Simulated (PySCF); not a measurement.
**Geometry relaxation, with input and output: C4H8OSi**

- system: C4H8OSi
- method: PBE0-D3(BJ)/def2-SVP geometry optimisation, gas phase (PySCF 2.14.0)

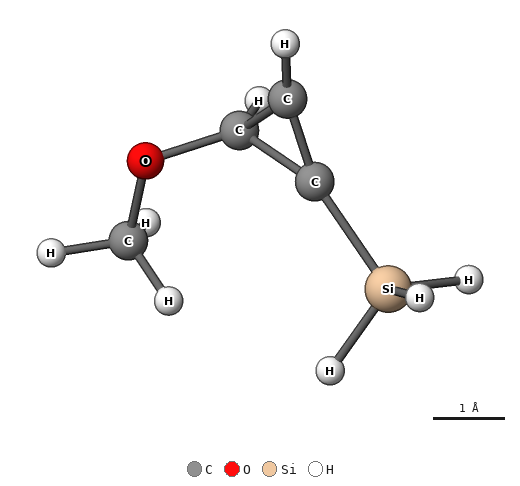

Figure 1. The starting structure (ball-and-stick view, seen at a tilt). Bond lengths as drawn: C–C 1.31 to 1.53 Å, C–H 1.06 to 1.11 Å, C–O 1.39 to 1.42 Å, C–Si 1.85 Å and H–Si 1.46 to 1.47 Å.

Key numbers

- outcome: converged
- total energy: −521.202686 hartree
- dipole moment: 0.84 D
- point group: C1
- hardware: 1 CPU thread, shared host
- wall time: 84 s
- peak memory: 0.5 GiB

The input
```
{"job": {"xc": "PBE0", "basis": "def2-SVP", "d3": "d3bj", "grid": 1, "shake": 0.01, "kind": "geom"}, "charge": 0, "multiplicity": 1}
C     -1.944090    -0.943070     0.365840
O     -1.687380     0.420020     0.674730
C     -0.645730     0.954230    -0.083270
C      0.346160     1.885250     0.582470
C      0.805900     0.687140     0.329810
Si     2.180770    -0.546390     0.404240
H     -2.197350    -1.032840    -0.701970
H     -1.100830    -1.563870     0.596850
H     -2.827890    -1.198070     0.981360
H     -0.876440     1.053940    -1.123810
H      0.404920     2.852990     1.009340
H      2.792560    -0.602660    -0.921160
H      1.593310    -1.849120     0.742240
H      3.148930    -0.132610     1.415590
```

The first line tells a small driver script what to run in PySCF; the rest is the geometry in Å.

Launched with:
```bash
OMP_NUM_THREADS=1 python <driver script> task.json out
```

What the program printed
```
step   0  E = -521.19531590  max force = 0.038349
step   1  E = -521.20167947  max force = 0.007711
step   2  E = -521.20217061  max force = 0.003063
step   3  E = -521.20234650  max force = 0.003888
step   4  E = -521.20246156  max force = 0.002661
step   5  E = -521.20253344  max force = 0.002209
step   6  E = -521.20257661  max force = 0.001872
step   7  E = -521.20260386  max force = 0.001385
step   8  E = -521.20262932  max force = 0.000929
step   9  E = -521.20264072  max force = 0.001171
step  10  E = -521.20265712  max force = 0.001068
step  11  E = -521.20266705  max force = 0.000718
step  12  E = -521.20267857  max force = 0.000507
step  13  E = -521.20268573  max force = 0.000379
optimisation converged
```

Trajectory as extended XYZ (Å, eV, eV/Å), 14 frames, from step=0 to step=13
```
14
Properties=species:S:1:pos:R:3:forces:R:3 step=0 energy=-14182.44693
C    -1.9441   -0.9431    0.3658   -1.1779   1.7594   0.1502
O    -1.6874    0.4200    0.6747    0.4904  -0.1814  -0.2754
C    -0.6457    0.9542   -0.0833    1.4136   0.3449   1.9720
C     0.3462    1.8853    0.5825   -1.6555  -1.5616  -0.9604
C     0.8059    0.6871    0.3298   -0.2874  -0.0396  -0.1560
Si    2.1808   -0.5464    0.4042   -0.6419   0.3489   0.0398
H    -2.1974   -1.0328   -0.7020   -0.0622  -0.2775  -0.1370
H    -1.1008   -1.5639    0.5968    0.8093  -0.7596   0.2744
H    -2.8279   -1.1981    0.9814    0.2845  -0.2975  -0.2345
H    -0.8764    1.0539   -1.1238   -0.2947   0.1336  -1.1193
H     0.4049    2.8530    1.0093    0.3433   1.0042   0.4787
H     2.7926   -0.6027   -0.9212    0.3512  -0.1139  -0.5452
H     1.5933   -1.8491    0.7422   -0.0758  -0.4601   0.1133
H     3.1489   -0.1326    1.4156    0.5030   0.1002   0.3996
14
Properties=species:S:1:pos:R:3:forces:R:3 step=1 energy=-14182.62009
C    -1.8337   -1.1211    0.0920    0.3546  -0.2150  -0.0293
O    -1.7141    0.1941    0.5369    0.0217   0.0204   0.0938
C    -0.6744    0.8861   -0.0654   -0.2879   0.2421  -0.3831
C     0.0128    1.9153    0.7074    0.1246   0.3876   0.2514
C     0.7172    0.8305    0.5094    0.2128  -0.3965  -0.1373
Si    2.1904   -0.2825    0.6281    0.0037  -0.0209   0.0188
H    -2.0128   -1.1802   -0.9996    0.0094   0.0061  -0.0167
H    -0.9233   -1.7267    0.3217   -0.2371   0.1687  -0.0811
H    -2.6843   -1.5812    0.6050   -0.1342  -0.0301   0.0726
H    -0.8252    0.9927   -1.1655    0.0852  -0.0566   0.2987
H    -0.0083    2.9011    1.1840   -0.1242  -0.1865  -0.1401
H     2.8643   -0.3524   -0.7061   -0.0343   0.0381   0.0199
H     1.7100   -1.6531    0.9722    0.0113  -0.0041   0.0336
H     3.1760    0.1669    1.6543   -0.0054   0.0468  -0.0011
14
Properties=species:S:1:pos:R:3:forces:R:3 step=2 energy=-14182.63346
C    -1.8380   -1.1212    0.0815    0.0223  -0.0566  -0.0203
O    -1.7044    0.1848    0.5548   -0.0177   0.0442   0.0514
C    -0.6785    0.8886   -0.0590   -0.0645   0.0420  -0.0767
C     0.0250    1.9134    0.7048    0.1347  -0.0146   0.1398
C     0.7213    0.8184    0.5080   -0.0350  -0.0839  -0.1575
Si    2.1954   -0.2883    0.6361    0.0240   0.0172   0.0444
H    -2.0406   -1.1521   -1.0076   -0.0043   0.0022   0.0031
H    -0.9316   -1.7308    0.2730   -0.0287   0.0363  -0.0035
H    -2.6848   -1.5879    0.6046    0.0030   0.0179  -0.0111
H    -0.8342    0.9911   -1.1500    0.0355  -0.0315   0.0441
H    -0.0053    2.8965    1.1724   -0.0693  -0.0026  -0.0237
H     2.8522   -0.3692   -0.7039   -0.0073   0.0031  -0.0034
H     1.7342   -1.6558    1.0184    0.0070   0.0074   0.0185
H     3.1838    0.2020    1.6415    0.0002   0.0188  -0.0051
14
Properties=species:S:1:pos:R:3:forces:R:3 step=3 energy=-14182.63825
C    -1.8782   -1.1134    0.0698   -0.1462   0.0423   0.0053
O    -1.7095    0.1827    0.5625    0.0835  -0.0292  -0.0029
C    -0.6711    0.8669   -0.0533    0.0085   0.0887   0.1136
C     0.0371    1.8875    0.7123    0.0991  -0.1392  -0.0071
C     0.7360    0.7946    0.5055   -0.1999  -0.0266  -0.0635
Si    2.2308   -0.2810    0.6411    0.0355   0.0417   0.0527
H    -2.0869   -1.1218   -1.0186   -0.0046   0.0031   0.0071
H    -0.9893   -1.7438    0.2469    0.0869  -0.0640   0.0281
H    -2.7370   -1.5632    0.5907    0.0438   0.0112  -0.0333
H    -0.8225    0.9649   -1.1400   -0.0102   0.0106  -0.1189
H    -0.0125    2.8685    1.1764   -0.0070   0.0809   0.0307
H     2.8732   -0.3663   -0.7048    0.0072  -0.0224  -0.0090
H     1.8108   -1.6503    1.0619   -0.0017   0.0043   0.0049
H     3.2135    0.2640    1.6243    0.0050  -0.0012  -0.0078
14
Properties=species:S:1:pos:R:3:forces:R:3 step=4 energy=-14182.64138
C    -1.8819   -1.1105    0.0620   -0.0883   0.0786   0.0016
O    -1.7012    0.1779    0.5724   -0.0120  -0.0183  -0.0505
C    -0.6745    0.8702   -0.0530    0.0888  -0.0141   0.1368
C     0.0456    1.8825    0.7128   -0.0009  -0.0634   0.0073
C     0.7328    0.7839    0.5011   -0.0963   0.0138  -0.0851
Si    2.2326   -0.2842    0.6472    0.0247   0.0434   0.0338
H    -2.1090   -1.1002   -1.0225    0.0022  -0.0021   0.0047
H    -0.9905   -1.7451    0.2152    0.0642  -0.0538   0.0159
H    -2.7328   -1.5662    0.5883    0.0171  -0.0015  -0.0060
H    -0.8299    0.9695   -1.1400   -0.0279   0.0090  -0.0775
H    -0.0049    2.8635    1.1793    0.0231   0.0388   0.0243
H     2.8669   -0.3943   -0.7011    0.0046  -0.0250  -0.0015
H     1.8230   -1.6457    1.1012   -0.0024  -0.0025   0.0028
H     3.2183    0.2885    1.6116    0.0030  -0.0030  -0.0066
14
Properties=species:S:1:pos:R:3:forces:R:3 step=5 energy=-14182.64333
C    -1.8959   -1.1071    0.0506    0.0160   0.0495   0.0091
O    -1.7036    0.1736    0.5756   -0.0146   0.0086   0.0056
C    -0.6759    0.8682   -0.0450    0.0707  -0.0445  -0.0184
C     0.0559    1.8755    0.7174   -0.1136   0.0180   0.0485
C     0.7328    0.7730    0.4991    0.0117  -0.0242  -0.0653
Si    2.2419   -0.2829    0.6523    0.0053   0.0169   0.0160
H    -2.1256   -1.0822   -1.0330    0.0052  -0.0017  -0.0031
H    -1.0069   -1.7517    0.1948   -0.0006  -0.0070  -0.0013
H    -2.7480   -1.5633    0.5730   -0.0032  -0.0025   0.0106
H    -0.8361    0.9710   -1.1333   -0.0075   0.0138  -0.0088
H     0.0117    2.8577    1.1855    0.0350  -0.0114   0.0039
H     2.8632   -0.4290   -0.6991   -0.0022  -0.0151   0.0036
H     1.8460   -1.6342    1.1473   -0.0017  -0.0033   0.0040
H     3.2350    0.3210    1.5895   -0.0005   0.0029  -0.0044
14
Properties=species:S:1:pos:R:3:forces:R:3 step=6 energy=-14182.64451
C    -1.9087   -1.0985    0.0445    0.0561  -0.0231   0.0144
O    -1.7034    0.1778    0.5726   -0.0431  -0.0137  -0.0256
C    -0.6736    0.8656   -0.0506    0.0235  -0.0023  -0.0405
C     0.0608    1.8619    0.7227   -0.0749   0.0621   0.0303
C     0.7323    0.7586    0.4910    0.0963   0.0032  -0.0318
Si    2.2507   -0.2839    0.6551   -0.0203  -0.0169   0.0059
H    -2.1405   -1.0686   -1.0384    0.0014  -0.0039  -0.0050
H    -1.0243   -1.7536    0.1848   -0.0439   0.0318  -0.0105
H    -2.7627   -1.5491    0.5683   -0.0118  -0.0054   0.0083
H    -0.8364    0.9790   -1.1396   -0.0075   0.0005   0.0610
H     0.0217    2.8392    1.2029    0.0314  -0.0356  -0.0142
H     2.8676   -0.4616   -0.6947   -0.0068  -0.0033   0.0038
H     1.8671   -1.6265    1.1834    0.0020  -0.0015   0.0063
H     3.2439    0.3490    1.5725   -0.0025   0.0081  -0.0024
14
Properties=species:S:1:pos:R:3:forces:R:3 step=7 energy=-14182.64525
C    -1.9131   -1.0950    0.0399    0.0413  -0.0289   0.0072
O    -1.7073    0.1805    0.5686   -0.0196   0.0019  -0.0026
C    -0.6732    0.8666   -0.0499   -0.0020   0.0036  -0.0438
C     0.0648    1.8586    0.7257   -0.0485   0.0167   0.0264
C     0.7331    0.7538    0.4892    0.0712   0.0202  -0.0190
Si    2.2520   -0.2869    0.6566   -0.0189  -0.0258   0.0058
H    -2.1395   -1.0655   -1.0442   -0.0016  -0.0004  -0.0026
H    -1.0314   -1.7520    0.1842   -0.0263   0.0211  -0.0064
H    -2.7702   -1.5442    0.5602   -0.0096  -0.0004   0.0039
H    -0.8375    0.9858   -1.1374    0.0007   0.0009   0.0352
H     0.0336    2.8335    1.2100    0.0171  -0.0153  -0.0097
H     2.8610   -0.4845   -0.6938   -0.0055  -0.0011   0.0010
H     1.8730   -1.6224    1.2064    0.0019   0.0016   0.0066
H     3.2491    0.3611    1.5589   -0.0002   0.0058  -0.0020
14
Properties=species:S:1:pos:R:3:forces:R:3 step=8 energy=-14182.64594
C    -1.9143   -1.0879    0.0332   -0.0031  -0.0190  -0.0041
O    -1.7131    0.1891    0.5596    0.0097   0.0141   0.0097
C    -0.6726    0.8730   -0.0518   -0.0277   0.0033  -0.0100
C     0.0710    1.8552    0.7309    0.0102  -0.0475   0.0173
C     0.7333    0.7478    0.4857    0.0197   0.0477  -0.0070
Si    2.2479   -0.2973    0.6594   -0.0120  -0.0246   0.0037
H    -2.1308   -1.0623   -1.0533   -0.0035   0.0028   0.0024
H    -1.0350   -1.7441    0.1866    0.0070  -0.0002   0.0029
H    -2.7763   -1.5355    0.5475   -0.0001   0.0051  -0.0033
H    -0.8379    1.0031   -1.1366    0.0080   0.0007  -0.0103
H     0.0544    2.8253    1.2237   -0.0095   0.0145  -0.0038
H     2.8403   -0.5329   -0.6920   -0.0027  -0.0010  -0.0020
H     1.8717   -1.6169    1.2487    0.0000   0.0046   0.0065
H     3.2558    0.3730    1.5329    0.0038  -0.0006  -0.0019
14
Properties=species:S:1:pos:R:3:forces:R:3 step=9 energy=-14182.64625
C    -1.9115   -1.0817    0.0287   -0.0208  -0.0059  -0.0071
O    -1.7163    0.1974    0.5524    0.0191   0.0143   0.0086
C    -0.6718    0.8803   -0.0540   -0.0329  -0.0015   0.0061
C     0.0756    1.8547    0.7347    0.0331  -0.0602   0.0136
C     0.7333    0.7456    0.4838   -0.0014   0.0521   0.0006
Si    2.2413   -0.3080    0.6617   -0.0068  -0.0168   0.0003
H    -2.1208   -1.0600   -1.0593   -0.0024   0.0031   0.0036
H    -1.0324   -1.7352    0.1901    0.0171  -0.0097   0.0058
H    -2.7765   -1.5292    0.5384    0.0041   0.0054  -0.0040
H    -0.8358    1.0172   -1.1377    0.0093   0.0009  -0.0253
H     0.0669    2.8219    1.2331   -0.0204   0.0208  -0.0034
H     2.8179   -0.5746   -0.6906   -0.0015  -0.0026  -0.0025
H     1.8628   -1.6127    1.2818   -0.0017   0.0040   0.0058
H     3.2619    0.3739    1.5114    0.0051  -0.0040  -0.0021
14
Properties=species:S:1:pos:R:3:forces:R:3 step=10 energy=-14182.64670
C    -1.9031   -1.0666    0.0195   -0.0383   0.0206  -0.0086
O    -1.7210    0.2177    0.5365    0.0258   0.0038   0.0039
C    -0.6684    0.8980   -0.0590   -0.0255  -0.0110   0.0193
C     0.0864    1.8562    0.7428    0.0520  -0.0549   0.0052
C     0.7343    0.7438    0.4813   -0.0268   0.0439   0.0172
Si    2.2239   -0.3342    0.6672    0.0023  -0.0001  -0.0087
H    -2.0967   -1.0537   -1.0716    0.0006   0.0018   0.0036
H    -1.0233   -1.7142    0.1986    0.0229  -0.0184   0.0079
H    -2.7738   -1.5138    0.5196    0.0080   0.0033  -0.0021
H    -0.8267    1.0478   -1.1414    0.0077   0.0009  -0.0347
H     0.0885    2.8183    1.2510   -0.0290   0.0219  -0.0029
H     2.7593   -0.6725   -0.6859   -0.0007  -0.0055  -0.0007
H     1.8359   -1.6010    1.3561   -0.0039   0.0016   0.0031
H     3.2791    0.3637    1.4599    0.0050  -0.0080  -0.0025
14
Properties=species:S:1:pos:R:3:forces:R:3 step=11 energy=-14182.64697
C    -1.8949   -1.0520    0.0124   -0.0342   0.0332  -0.0065
O    -1.7217    0.2361    0.5239    0.0216  -0.0065   0.0020
C    -0.6626    0.9137   -0.0628   -0.0063  -0.0128   0.0118
C     0.0968    1.8601    0.7489    0.0369  -0.0264  -0.0030
C     0.7374    0.7453    0.4815   -0.0307   0.0232   0.0283
Si    2.2073   -0.3587    0.6720    0.0067   0.0090  -0.0132
H    -2.0766   -1.0458   -1.0806    0.0024  -0.0001   0.0021
H    -1.0150   -1.6958    0.2054    0.0157  -0.0166   0.0058
H    -2.7699   -1.4984    0.5056    0.0068   0.0006   0.0003
H    -0.8139    1.0716   -1.1453    0.0033  -0.0011  -0.0241
H     0.1018    2.8199    1.2620   -0.0212   0.0115  -0.0022
H     2.7001   -0.7605   -0.6797    0.0004  -0.0055   0.0001
H     1.8073   -1.5882    1.4191   -0.0046  -0.0016   0.0006
H     3.2983    0.3419    1.4123    0.0032  -0.0069  -0.0020
14
Properties=species:S:1:pos:R:3:forces:R:3 step=12 energy=-14182.64728
C    -1.8925   -1.0463    0.0120   -0.0155   0.0261  -0.0029
O    -1.7177    0.2419    0.5224    0.0102  -0.0093   0.0024
C    -0.6575    0.9180   -0.0632    0.0095  -0.0072  -0.0010
C     0.1008    1.8648    0.7491    0.0060   0.0019  -0.0077
C     0.7412    0.7497    0.4847   -0.0151   0.0005   0.0250
Si    2.2017   -0.3673    0.6734    0.0052   0.0087  -0.0092
H    -2.0738   -1.0407   -1.0811    0.0018  -0.0010   0.0000
H    -1.0132   -1.6915    0.2059    0.0041  -0.0073   0.0020
H    -2.7679   -1.4912    0.5054    0.0021  -0.0006   0.0013
H    -0.8049    1.0740   -1.1471   -0.0012  -0.0033  -0.0071
H     0.0998    2.8266    1.2591   -0.0047   0.0002  -0.0005
H     2.6790   -0.7849   -0.6791   -0.0001  -0.0042   0.0001
H     1.7915   -1.5863    1.4322   -0.0029  -0.0024  -0.0006
H     3.3079    0.3228    1.4008    0.0005  -0.0022  -0.0017
14
Properties=species:S:1:pos:R:3:forces:R:3 step=13 energy=-14182.64748
C    -1.8968   -1.0426    0.0121    0.0021   0.0064  -0.0006
O    -1.7121    0.2421    0.5269   -0.0007  -0.0068   0.0046
C    -0.6525    0.9160   -0.0615    0.0163   0.0018  -0.0118
C     0.1042    1.8669    0.7476   -0.0175   0.0186  -0.0123
C     0.7459    0.7516    0.4883    0.0017  -0.0123   0.0195
Si    2.2036   -0.3695    0.6745    0.0015   0.0023  -0.0054
H    -2.0838   -1.0315   -1.0799    0.0001  -0.0007  -0.0009
H    -1.0200   -1.6942    0.1986   -0.0052   0.0027  -0.0010
H    -2.7717   -1.4850    0.5086   -0.0023  -0.0003   0.0010
H    -0.7990    1.0670   -1.1466   -0.0030  -0.0037   0.0061
H     0.0974    2.8314    1.2524    0.0090  -0.0061   0.0018
H     2.6752   -0.7898   -0.6792   -0.0010  -0.0019   0.0003
H     1.7884   -1.5867    1.4339   -0.0003  -0.0013  -0.0006
H     3.3157    0.3139    1.3990   -0.0009   0.0013  -0.0007
```

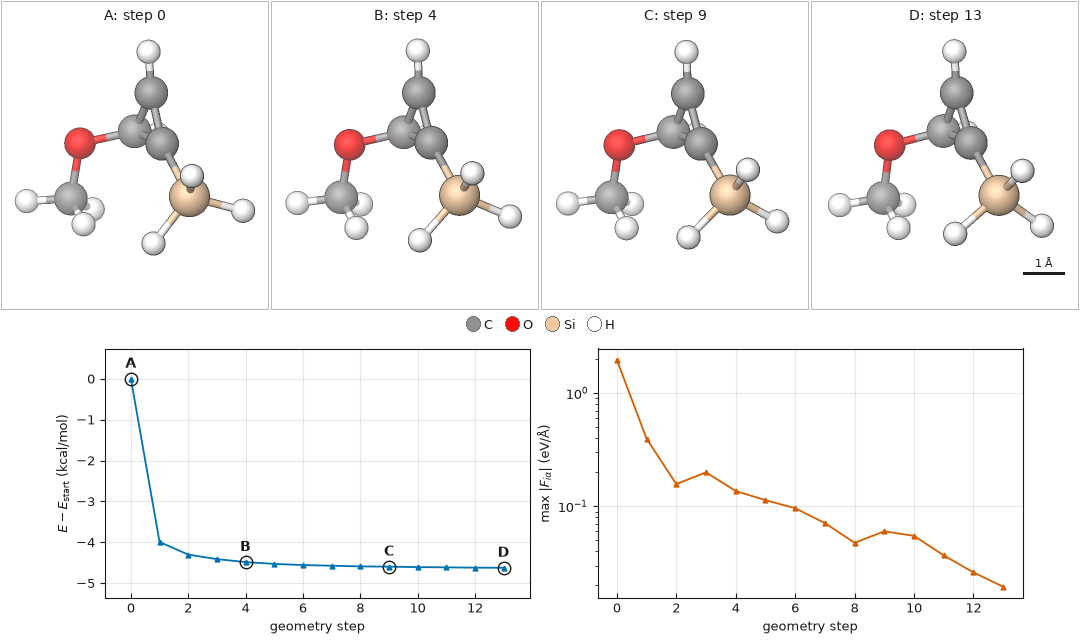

Figure 2. Frames of the relaxation (ball-and-stick view, seen at a tilt) above the curves, on which the letters mark them (steps are counted from 0).

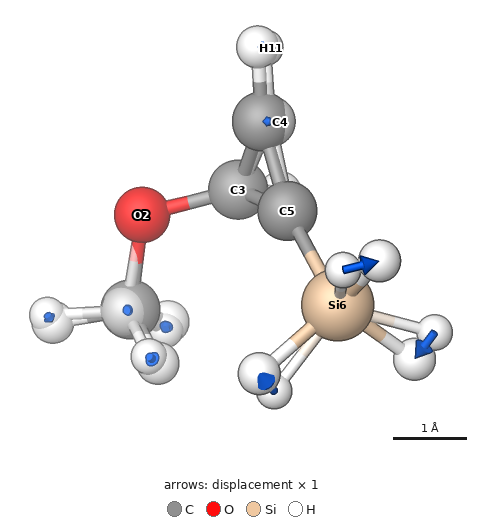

Figure 3. Start (faint) and end (solid) with the displacements as blue arrows, at true length (ball-and-stick view, seen at a tilt). The two geometries are laid on each other by the best rigid fit. After 13 geometry steps the energy has fallen by 4.62 kcal/mol. The largest force component goes from 2 to 0.019 eV/Å. The atom that moves furthest after the best rigid fit is H13 (0.60 Å). Largest moves by element: H 0.60 Å, C 0.13 Å, O 0.06 Å, Si 0.05 Å. Among the contacts that change: C3–C4 1.515 → 1.460 Å, C1–H8 1.072 → 1.108 Å, Si6–H12 1.461 → 1.494 Å, C4–H11 1.059 → 1.089 Å. Among the angles that change: C5–C4–H11 153.5° → 147.9°, C3–C4–H11 140.8° → 146.2°, O2–C1–H9 104.1° → 108.0°. (Atoms are counted from 1 in the order of the input.)

Hardware used: one thread of Arm Neoverse V1. The machine was shared with other jobs.
